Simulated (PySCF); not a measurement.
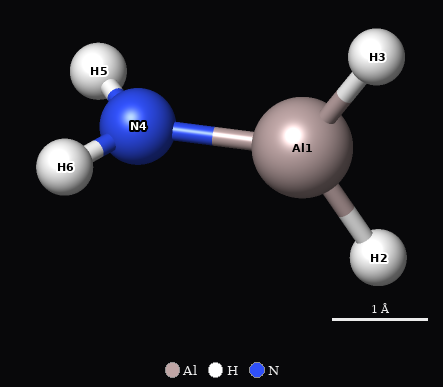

*The structure as given in the input (ball-and-stick view, seen at a tilt; atoms are numbered from 1 in the order of the input). Sticks mark near contacts.*

# Single-point calculation of AlNH₄

- system: AlNH₄ (AlH2(NH2)), multiplicity 3, SMILES [H][Al]([H])[NH2]
- method: RPA (PBE)/STO-6G, UKS (PySCF 2.14.0)

The geometry is that of the parent species in another charge or spin state. The geometry comes from this level: GFN2-xTB.

Input file (job.py)
```python
from pyscf import gto, dft
from pyscf.gw.urpa import URPA

mol = gto.M(
    atom='''
Al       0.411220       0.709780       0.004090
H        1.951140       0.754090       0.040220
H       -0.317540       2.068550      -0.020570
N       -0.477760      -0.827010      -0.006690
H       -0.803830      -1.337930      -0.819770
H       -0.763230      -1.367490       0.802720
''',
    max_memory=1860,
    basis='sto-6g',
    spin=2,
    charge=0,
    verbose=3,
)

ks = dft.UKS(mol)
ks.xc = 'pbe'
ks.grids.level = 5
ks.conv_tol = 1e-10
ks.kernel()
if not ks.converged:
    ks = ks.newton().run(ks.mo_coeff, ks.mo_occ)

rpa = URPA(ks, frozen=6)
rpa.kernel()
e_exx = ks.to_hf().energy_tot(ks.make_rdm1())
etot = e_exx + rpa.e_corr
print(f'total energy: {etot:.8f} hartree')
```

Machine: 1 thread of Arm Neoverse V1, 24 GiB of memory available, shared host.

Launch command:
```bash
OMP_NUM_THREADS=1 python job.py
```

Output
```
WARN: HOMO 0.0395609243422063 >= LUMO -0.282753975820211

WARN: HOMO 0.15644358513291 >= LUMO 0.00307920335443834

WARN: HOMO 0.153033857084203 >= LUMO -0.0883319683763438

WARN: HOMO 0.146123681797965 >= LUMO -0.0902473510462767

WARN: HOMO 0.14847287707167 >= LUMO -0.094726900149802

WARN: HOMO 0.147150394156866 >= LUMO -0.0949768030856799

WARN: HOMO 0.147215067794806 >= LUMO -0.0951937212983801

WARN: HOMO 0.147217765589048 >= LUMO -0.0952067076336508

WARN: HOMO 0.147217786737425 >= LUMO -0.0952096406156088

WARN: HOMO 0.147217638941751 >= LUMO -0.0952062751257596

WARN: HOMO 0.147217983057531 >= LUMO -0.0952063629230124

WARN: HOMO 0.147218293162668 >= LUMO -0.0952079437779344

converged SCF energy = -297.998089929353  <S^2> = 2.0008355  2S+1 = 3.0005569

WARN: Even tempered Gaussians are generated as DF auxbasis for  Al H N

E(URPA) = -297.51268697907  E_corr = -0.217687117313286  E_hf = -297.294999861757
total energy: -297.51423654 hartree
```

Summary

```tsv
quantity	value
outcome	converged
total energy	−297.514237 hartree
SCF energy	−297.998090 hartree
correlation energy	−0.217687 hartree
basis functions	18
⟨S²⟩	2.001
wall time	5.7 s
peak memory	0.2 GiB
```
